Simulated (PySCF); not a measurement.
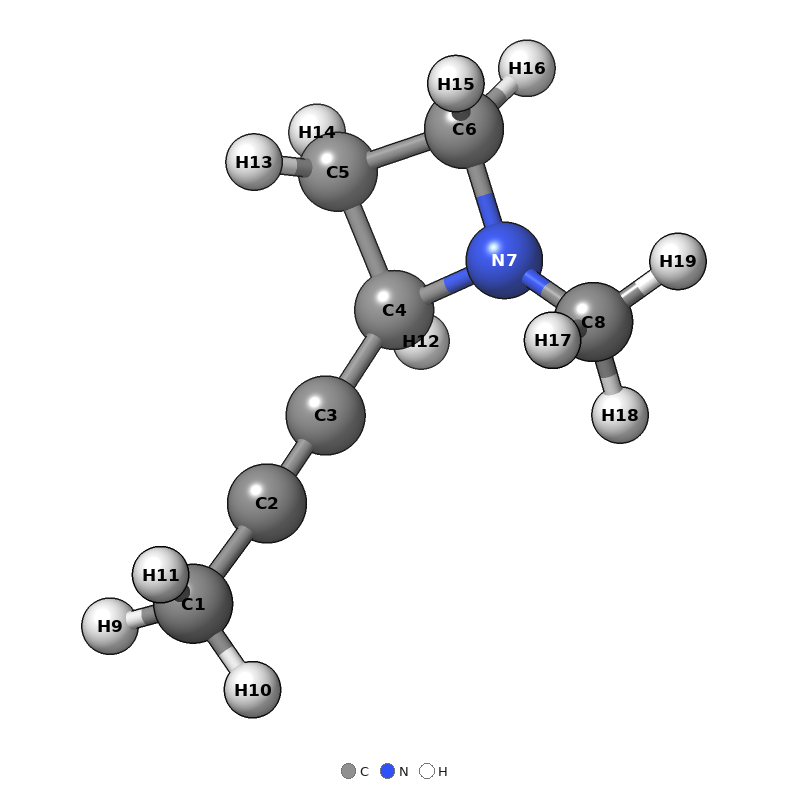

The species has charge +1 and is a spin doublet. The geometry was computed by an optimisation with GFN2-xTB. No frequency run is at hand to confirm it as a minimum. Properties computed with UKS B3LYP, pcH-1 on C H N, non-relativistic (PySCF 2.14.0).

Give the isotropic hyperfine couplings (Fermi-contact term alone) of C1, C2, C3, C4, C5, C6, N7, C8, H9, H10, H11, H12, H13, H14, H15, H16, H17, H18, H19.

```json
{"atom": "C1", "isotope": "13C", "a_iso (MHz)": "−0.9"}
{"atom": "C2", "isotope": "13C", "a_iso (MHz)": "4.9"}
{"atom": "C3", "isotope": "13C", "a_iso (MHz)": "42.2"}
{"atom": "C4", "isotope": "13C", "a_iso (MHz)": "−29.3"}
{"atom": "C5", "isotope": "13C", "a_iso (MHz)": "20.2"}
{"atom": "C6", "isotope": "13C", "a_iso (MHz)": "−28.5"}
{"atom": "N7", "isotope": "14N", "a_iso (MHz)": "42.1"}
{"atom": "C8", "isotope": "13C", "a_iso (MHz)": "−27.5"}
{"atom": "H9", "isotope": "1H", "a_iso (MHz)": "0.2"}
{"atom": "H10", "isotope": "1H", "a_iso (MHz)": "10.9"}
{"atom": "H11", "isotope": "1H", "a_iso (MHz)": "1.3"}
{"atom": "H12", "isotope": "1H", "a_iso (MHz)": "194.3"}
{"atom": "H13", "isotope": "1H", "a_iso (MHz)": "8.1"}
{"atom": "H14", "isotope": "1H", "a_iso (MHz)": "−5.2"}
{"atom": "H15", "isotope": "1H", "a_iso (MHz)": "134.4"}
{"atom": "H16", "isotope": "1H", "a_iso (MHz)": "132.6"}
{"atom": "H17", "isotope": "1H", "a_iso (MHz)": "189.5"}
{"atom": "H18", "isotope": "1H", "a_iso (MHz)": "51.6"}
{"atom": "H19", "isotope": "1H", "a_iso (MHz)": "42.6"}
```

The PySCF run behind this (19 atoms in its input) needed 1.7 min on one thread of Arm Neoverse V1, with a peak memory of 0.97 GiB. The host was shared, so the time is rough.
